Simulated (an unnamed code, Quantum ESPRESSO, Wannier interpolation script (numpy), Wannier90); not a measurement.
# 1T TaS2 monolayer: spin Hall conductivity from Wannier functions, part 2 of 2

How well does 1T TaS2 monolayer turn a charge current into a spin current?

Quantum ESPRESSO and Wannier90; PBE, plane waves, spinors with spin–orbit coupling; Wannier interpolation.

So far. Step 4 (Self-consistent run): The run, held to time reversal, converged; its Fermi energy lies at 0.54 eV on this program's zero.

## Step 8: Wannier90

Level of this step: PBE plane-wave DFT on spinors with spin-orbit coupling, PseudoDojo norm-conserving fully relativistic potentials; Wannier functions (Wannier90).

The subspace is chosen for smoothness across the zone with the frozen states kept; with no localisation steps the functions are the projections of the trial orbitals on that subspace.

w.win

```
num_wann = 28
num_bands = 94
exclude_bands = 1-8
dis_win_max = 21.36
dis_froz_max = 3.54
dis_num_iter = 100
dis_conv_tol = 1e-7
dis_mix_ratio = 0.8
num_iter = 0
conv_tol = 1e-6
conv_window = 4
num_print_cycles = 50
guiding_centres = true
spinors = true
spn_formatted = true
write_u_matrices = true
begin projections
f=0.000000,-0.000000,0.500000:s;d
f=0.333333,0.666667,0.594752:s;p
f=0.666667,0.333333,0.405248:s;p
end projections
begin unit_cell_cart
ang
 3.38219653 0.00000000 0.00000000
 -1.69109827 2.92906812 -0.00000000
 0.00000000 -0.00000000 16.17000000
end unit_cell_cart
begin atoms_frac
Ta 0.00000000 -0.00000000 0.50000000
S 0.33333333 0.66666667 0.59475214
S 0.66666667 0.33333333 0.40524786
end atoms_frac
mp_grid = 5 5 1
begin kpoints
 0.0000000000 0.0000000000 0.0000000000
 0.0000000000 0.2000000000 0.0000000000
 0.0000000000 0.4000000000 0.0000000000
 ... (the rest of the uniform mesh)
end kpoints
```

Started as:

```bash
> OMP_NUM_THREADS=1 mpirun -n 4 wannier90.x w > wannier90.out
```

What it wrote:

```text
[excerpt: banners, tables of k-points and intermediate centres left out]
                                    SYSTEM
                                    ------
                              Lattice Vectors (Ang)
                    a_1     3.382197   0.000000   0.000000
                    a_2    -1.691098   2.929068  -0.000000
                    a_3     0.000000  -0.000000  16.170000
                   Unit Cell Volume:     160.19108  (Ang^3)
                        Reciprocal-Space Vectors (Ang^-1)
                    b_1     1.857723   1.072557   0.000000
                    b_2    -0.000000   2.145114   0.000000
                    b_3    -0.000000   0.000000   0.388571
 *----------------------------------------------------------------------------*
 |   Site       Fractional Coordinate          Cartesian Coordinate (Ang)     |
 +----------------------------------------------------------------------------+
 | ta   1   0.00000   0.00000   0.50000   |    0.00000   0.00000   8.08500    |
 | s    1   0.33333   0.66667   0.59475   |   -0.00000   1.95271   9.61714    |
 | s    2   0.66667   0.33333   0.40525   |    1.69110   0.97636   6.55286    |
 *----------------------------------------------------------------------------*
                                ------------
                                K-POINT GRID
                                ------------
             Grid size =  5 x  5 x  1      Total points =   25
 *---------------------------------- MAIN ------------------------------------*
 |  Number of Wannier Functions               :                28             |
 |  Number of Objective Wannier Functions     :                28             |
[... cut ...]
 | Iter  Delta Spread     RMS Gradient      Spread (Ang^2)            |<-- CONV
 +--------------------------------------------------------------------+<-- CONV
 Initial State
      0     0.425E+02     0.0000000000       42.4778220464             <-- CONV
 Final State
  WF centre and spread    1  ( -0.000000, -0.000000,  8.085000 )     2.64160467
  WF centre and spread    2  (  0.000000, -0.000000,  8.085000 )     2.64160467
  WF centre and spread    3  (  0.000000,  0.000000,  8.085000 )     1.90597210
  WF centre and spread    4  ( -0.000000,  0.000000,  8.085000 )     1.90597210
  WF centre and spread    5  ( -0.000000,  0.000000,  8.085000 )     1.30116769
  WF centre and spread    6  (  0.000000, -0.000000,  8.085000 )     1.30116769
  WF centre and spread    7  (  0.000000, -0.000000,  8.085000 )     1.30116703
  WF centre and spread    8  ( -0.000000, -0.000000,  8.085000 )     1.30116703
  WF centre and spread    9  ( -0.000000, -0.000000,  8.085000 )     1.67811858
  WF centre and spread   10  (  0.000000, -0.000000,  8.085000 )     1.67811858
  WF centre and spread   11  ( -0.000000, -0.000000,  8.085000 )     1.67811786
  WF centre and spread   12  (  0.000000,  0.000000,  8.085000 )     1.67811786
  WF centre and spread   13  ( -0.000016,  1.952721,  9.602563 )     1.01080582
  WF centre and spread   14  ( -0.000016,  1.952721,  9.602563 )     1.01080583
  WF centre and spread   15  ( -0.000000,  1.952712,  9.646306 )     1.47847828
  WF centre and spread   16  ( -0.000000,  1.952712,  9.646306 )     1.47847828
  WF centre and spread   17  (  0.000015,  1.970766,  9.571462 )     1.43854259
  WF centre and spread   18  (  0.000015,  1.970766,  9.571462 )     1.43854259
  WF centre and spread   19  ( -0.000000,  1.934153,  9.571462 )     1.43855489
  WF centre and spread   20  ( -0.000000,  1.934153,  9.571462 )     1.43855490
  WF centre and spread   21  (  1.691114,  0.976347,  6.567437 )     1.01080581
  WF centre and spread   22  (  1.691114,  0.976347,  6.567437 )     1.01080580
  WF centre and spread   23  (  1.691099,  0.976356,  6.523694 )     1.47847826
  WF centre and spread   24  (  1.691099,  0.976356,  6.523694 )     1.47847826
  WF centre and spread   25  (  1.691083,  0.958303,  6.598538 )     1.43854257
  WF centre and spread   26  (  1.691083,  0.958303,  6.598538 )     1.43854257
  WF centre and spread   27  (  1.691099,  0.994915,  6.598538 )     1.43855486
  WF centre and spread   28  (  1.691099,  0.994915,  6.598538 )     1.43855485
  Sum of centres and spreads ( 13.528786, 23.432545,226.380000 )    42.47782202
         Spreads (Ang^2)       Omega I      =    33.017278762
        ================       Omega D      =     0.027635717
                               Omega OD     =     9.432907567
    Final Spread (Ang^2)       Omega Total  =    42.477822046
 Writing checkpoint file w.chk... done
 *---------------------------------------------------------------------------*
 |                               PLOTTING                                    |
 *---------------------------------------------------------------------------*
 All done: wannier90 exiting
```

Hardware: 4 MPI ranks of Intel Xeon Platinum 8559C (Emerald Rapids), shared host.

This step gave:

```yaml
gauge_invariant_spread: 33.02 Å²
diagonal_spread: 0.02764 Å²
off_diagonal_spread: 9.433 Å²
total_spread: 42.48 Å²
```

## Step 9: Check of the interpolation

Before any sum the model is held against the path.

w.win

```
(the same file with)
geninterp = true
```

Started as:

```bash
> OMP_NUM_THREADS=1 postw90.x w > geninterp.out
```

What it wrote:

```text
[excerpt: banners, tables of k-points and intermediate centres left out]
                                    SYSTEM
                                    ------
                              Lattice Vectors (Ang)
                    a_1     3.382197   0.000000   0.000000
                    a_2    -1.691098   2.929068  -0.000000
                    a_3     0.000000  -0.000000  16.170000
                   Unit Cell Volume:     160.19108  (Ang^3)
                        Reciprocal-Space Vectors (Ang^-1)
                    b_1     1.857723   1.072557   0.000000
                    b_2    -0.000000   2.145114   0.000000
                    b_3    -0.000000   0.000000   0.388571
 *----------------------------------------------------------------------------*
 |   Site       Fractional Coordinate          Cartesian Coordinate (Ang)     |
 +----------------------------------------------------------------------------+
 | ta   1   0.00000   0.00000   0.50000   |    0.00000   0.00000   8.08500    |
 | s    1   0.33333   0.66667   0.59475   |   -0.00000   1.95271   9.61714    |
 | s    2   0.66667   0.33333   0.40525   |    1.69110   0.97636   6.55286    |
 *----------------------------------------------------------------------------*
 *-------------------------------- POSTW90 -----------------------------------*
 |  Number of Wannier Functions               :                28             |
 |  Number of electrons per state             :                 1             |
 |  Scissor shift applied to conduction bands :             0.000             |
 |  Number of valence bands                   :       not defined             |
 |  Fermi energy (eV)                         :             0.000             |
 |  Output verbosity (1=low, 5=high)          :                 1             |
[... cut ...]
 *----------------------------------------------------------------------------*
 *----------------------------------------------------------------------------*
 *------------------------Generic Band Interpolation--------------------------*
 |  Compute Properties at given k-points      :                 T             |
 |  Calculate band gradients                  :                 F             |
 |  Write data into a single file             :                 T             |
 *----------------------------------------------------------------------------*
 *---------------------------------- K-MESH ----------------------------------*
 +----------------------------------------------------------------------------+
 |                    Distance to Nearest-Neighbour Shells                    |
 |                    ------------------------------------                    |
 |          Shell             Distance (Ang^-1)          Multiplicity         |
 |          -----             -----------------          ------------         |
 +----------------------------------------------------------------------------+
 | The b-vectors are chosen automatically                                     |
 | The following shells are used:                       1,  2                 |
 +----------------------------------------------------------------------------+
 |                        Shell   # Nearest-Neighbours                        |
 |                        -----   --------------------                        |
 |                          1               2                                 |
 |                          2               6                                 |
 +----------------------------------------------------------------------------+
 | Completeness relation is fully satisfied [Eq. (B1), PRB 56, 12847 (1997)]  |
 +----------------------------------------------------------------------------+
 |                  b_k Vectors (Ang^-1) and Weights (Ang^2)                  |
 |                  ----------------------------------------                  |
 |            No.         b_k(x)      b_k(y)      b_k(z)        w_b           |
 |            ---        --------------------------------     --------        |
 +----------------------------------------------------------------------------+
 |                           b_k Directions (Ang^-1)                          |
 |                           -----------------------                          |
 |            No.           x           y           z                         |
 |            ---        --------------------------------                     |
 +----------------------------------------------------------------------------+
 Reading restart information from file w.chk :
 written on   at 22:21:30 ... done
 *---------------------------------------------------------------------------*
 |                      Generic Band Interpolation routines                  |
 *---------------------------------------------------------------------------*
 |                                All done.                                  |
 *---------------------------------------------------------------------------*
 *===========================================================================*
 *===========================================================================*
 All done: postw90 exiting
```

Hardware: 1 MPI rank.

Wannier model against the run's bands. The electronic bands at the labelled points (eV, zero at the Fermi level; # counts the bands kept):

| point | #11 | #12 | #13 | #14 | #15 | #16 | #17 | #18 |
| --- | --- | --- | --- | --- | --- | --- | --- | --- |
| Γ | -0.74 | -0.74 | 0.02 | 0.02 | 0.11 | 0.11 | 0.53 | 0.53 |
| M | -1.94 | -1.94 | -1.07 | -1.07 | 2.23 | 2.23 | 2.66 | 2.66 |
| K | -3.40 | -3.40 | 1.40 | 1.40 | 1.56 | 1.56 | 1.88 | 1.88 |
| Γ | -0.74 | -0.74 | 0.02 | 0.02 | 0.11 | 0.11 | 0.53 | 0.53 |

The same for DFT:

| point | #11 | #12 | #13 | #14 | #15 | #16 | #17 | #18 |
| --- | --- | --- | --- | --- | --- | --- | --- | --- |
| Γ | -0.74 | -0.74 | 0.02 | 0.02 | 0.11 | 0.11 | 0.53 | 0.53 |
| M | -1.98 | -1.98 | -1.06 | -1.06 | 2.35 | 2.35 | 3.00 | 3.00 |
| K | -3.39 | -3.39 | 1.29 | 1.29 | 1.49 | 1.49 | 1.79 | 1.79 |
| Γ | -0.74 | -0.74 | 0.02 | 0.02 | 0.11 | 0.11 | 0.53 | 0.53 |

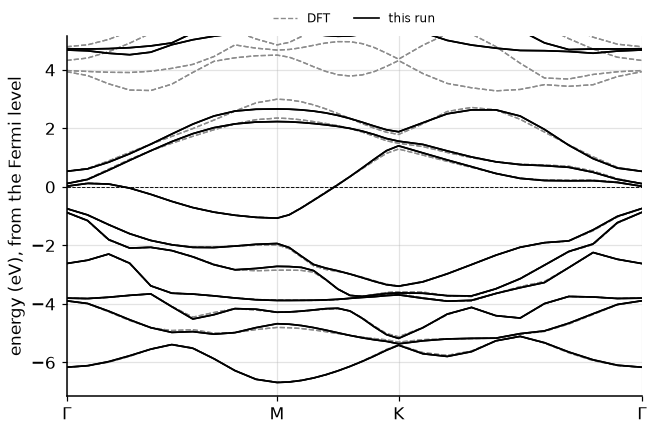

Electronic bands along the path; dashed: DFT.

This step gave:

```
miss along the path near the Fermi energy, r.m.s.  : 0.0311 eV
miss along the path near the Fermi energy, largest : 0.1099 eV
```

## Step 10: Sums over the zone

The spin Berry curvature peaks sharply where spin–orbit coupling splits states near the Fermi energy, so the sum is repeated on finer meshes, and a temperature smooths the occupation step.

A script takes Wannier90's subspace and gauge as they are, with no iterations of its own, and reads the exact spin matrices. Pairs of states closer than 0.02 eV are damped in the spin and orbital sums (the key broadening serves the optics alone). Meshes are rounded to multiples of the Wannier mesh, and the results are averaged over the point group, which imposes its zeros and equalities. The cell holds 16.2 Å along the normal, vacuum included. Logs give S/cm of that cell; tables and results give the sheet's conductance, and components with a current or field along the normal have no meaning.

berry.in

```
seed = w
model = wannier90
reduce_mesh = true
fermi_energy = 0.54434
temperature = 100
threads = 4
electrons = 17
meshes = 55 55 1  120 120 1  180 180 1
outer_window = -14.32 21.36
frozen_window = -14.32 3.54
broadening = 0.2
```

Started as:

```bash
> python berry.py berry.in
```

What it wrote:

```text
Wannier interpolation of Berry-phase quantities

 bands 94, functions 28, k-points 25 (5 5 1), neighbours 8
 states in the outer window: 74 to 92; frozen: 22 to 22
 subspace: Omega_I = 33.0173 A^2 [...]; least singular value of the projections 2.69e-01; [...]; share on the trial orbitals 0.9685
 total spread 42.4778 A^2
   n      centre (A)                     spread (A^2)
   1    0.0000    0.0000    8.0850     2.6416
   2    0.0000    0.0000    8.0850     2.6416
   3    0.0000    0.0000    8.0850     1.9060
   4    0.0000    0.0000    8.0850     1.9060
   5    0.0000    0.0000    8.0850     1.3012
   6    0.0000    0.0000    8.0850     1.3012
[...]
sums are averaged over 24 operations of the point group (12 with time reversal)
 Fermi level of the model for 17 electrons at 100 K: 0.5450 eV (+1 meV from the typed one)
 model ready after 1 s

 anomalous Hall conductivity at the Fermi level (S/cm)
   mesh            T = 0: yz          zx          xy    |  T: yz          zx          xy       seconds   points summed
   55   55    1          0.0         0.0         0.0  |         0.0         0.0         0.0       0.9      3025
  120  120    1          0.0         0.0         0.0  |         0.0         0.0         0.0       0.5      1525
  180  180    1          0.0         0.0         0.0  |         0.0         0.0         0.0       0.9      3175
 mesh 55 55 1: spin Hall z:xy x:yz y:zx     -21.3      -9.6     -10.0; orbital      24.8      47.9      39.6; Nernst   0.000   0.000   0.000
 mesh 120 120 1: spin Hall z:xy x:yz y:zx     -21.2      -9.6     -10.0; orbital      24.7      47.9      39.9; Nernst   0.000   0.000   0.000
 mesh 180 180 1: spin Hall z:xy x:yz y:zx     -21.3      -9.6     -10.0; orbital      24.7      47.9      40.3; Nernst   0.000   0.000   0.000
 largest part removed by the averaging on the shifted mesh 55 55 1 (noise of model and mesh): ahc 0, shc 0, ohc 1

 at the Fermi level, T = 100 K: states below 17.000, density of states 1.514 /eV a cell
[...]
plasma energies xx yy zz (eV):    3.353    3.353    0.000
[...]
spin Hall conductivity ((hbar/e) S/cm); rows current, columns field
   x        -1.7        0.0        0.0
             0.0        1.7       -9.6
             0.0       10.0        0.0
   y         0.0        1.7        9.6
             1.7        0.0        0.0
           -10.0        0.0        0.0
   z         0.0      -21.3        0.0
            21.3        0.0        0.0
             0.0        0.0        0.0
 orbital (atom-centred) Hall conductivity ((hbar/e) S/cm); rows current, columns field
   x      -101.7        0.0        0.0
             0.0      101.7       47.9
             0.0      -40.3        0.0
   y         0.0      101.7      -47.9
           101.7        0.0        0.0
            40.3        0.0        0.0
   z         0.0       24.7        0.0
           -24.7        0.0        0.0
             0.0        0.0        0.0
[...]
done after 3 s
```

Wall time 3.7 s (4 threads); peak memory 0.19 GiB; 11 s of CPU time.

The model follows the run's bands within 1.5 eV of the Fermi energy to 31 meV r.m.s. and 110 meV at worst, inside the 50 and 400 meV that were set as limits.

On the meshes from coarse to fine the spin Hall component z:xy at 100 K reads -0.089, -0.088 and -0.089 (hbar/e) e²/h. The value is small.

T = 100 K, mesh [180, 180, 1]. Table of spin Hall conductivity, z:xy by shift of the Fermi energy, zero at the neutral filling:

| shift of the Fermi energy (eV) | spin Hall conductivity, z:xy ((hbar/e) e²/h) |
| --- | --- |
| -1.4 | 0.167 |
| -1.2 | 0.229 |
| -1.0 | 0.275 |
| -0.8 | -0.04 |
| -0.6 | -0.0590 |
| -0.4 | -0.066 |
| -0.2 | -0.072 |
| 0.0 | -0.0890 |
| 0.2 | -0.103 |
| 0.4 | -0.145 |
| 0.6 | -0.203 |
| 0.8 | -0.286 |
| 1.0 | -0.295 |
| 1.2 | -0.313 |
| 1.4 | 0.0330 |

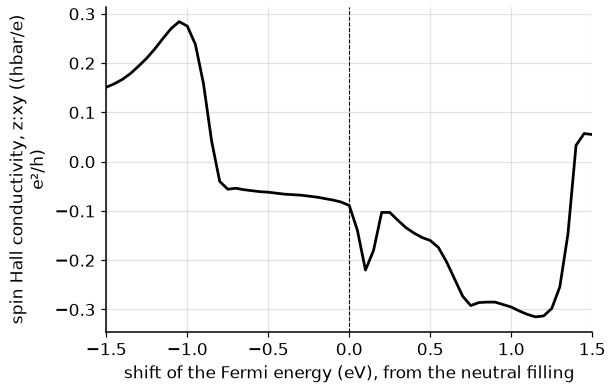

Spin Hall conductivity, z:xy, plotted against shift of the Fermi energy.

The orbital current is built from atom-centred L of all projected shells; its size, and at times its sign, hang on that choice and on the model.

T = 100 K, mesh [180, 180, 1]. Table of orbital Hall conductivity, z:xy by shift of the Fermi energy, zero at the neutral filling:

| shift of the Fermi energy (eV) | orbital Hall conductivity, z:xy ((hbar/e) e²/h) |
| --- | --- |
| -1.50 | -0.557 |
| -1.25 | -0.805 |
| -1.00 | -0.777 |
| -0.75 | -0.34 |
| -0.50 | -0.018 |
| -0.25 | 0.105 |
| 0.00 | 0.103 |
| 0.25 | 0.891 |
| 0.50 | -1.35 |
| 0.75 | -3.71 |
| 1.00 | -4.18 |
| 1.25 | -3.88 |
| 1.50 | -3.25 |

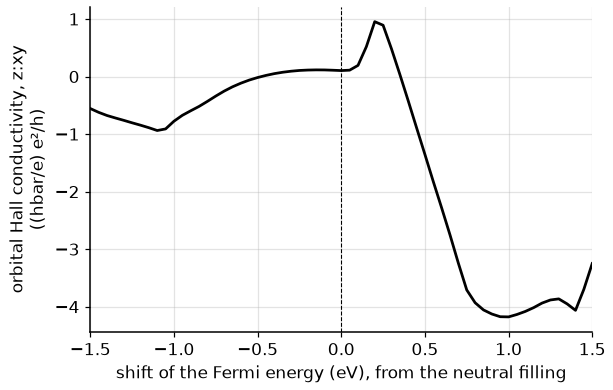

Orbital Hall conductivity, z:xy against shift of the Fermi energy.

## Step 11: Outcome

```json
{
 "spin Hall conductivity z:xy (spin:current,field) at 100 K": "-0.089 (hbar/e) e²/h",
 "orbital Hall conductivity z:xy at 100 K, atom-centred L of all projected shells": "0.103 (hbar/e) e²/h",
 "Wannier functions": "28, miss along the path 31 meV r.m.s. near the Fermi energy"
}
```

**Reading.** The spin Hall conductivity z:xy is -0.089 (hbar/e) e²/h. Only the intrinsic part is computed; wherever there are carriers, scattering adds side-jump and skew parts of either sign.

[Logs and program files are shortened in this print: banners, set-up blocks, solver, clock and traceback lines can be left out without a mark of their own.]

[Logs are printed without paths, hosts, clocks, repeated set-up lines and the standing remarks that a program may print on its own settings, such as how far it seeks lower states.]

[Hosts, paths, dates, database ids (printed as entryN), source tags and the programs' standing remarks are cut or masked in the printed files.]

[Where a cell is said to come from a database of computed structures, the database is the Materials Project.]

[Lattice constants of own cells that a recipe calls measured were typed without a cited source.]

[This study's Quantum ESPRESSO runs used version 7.5.]
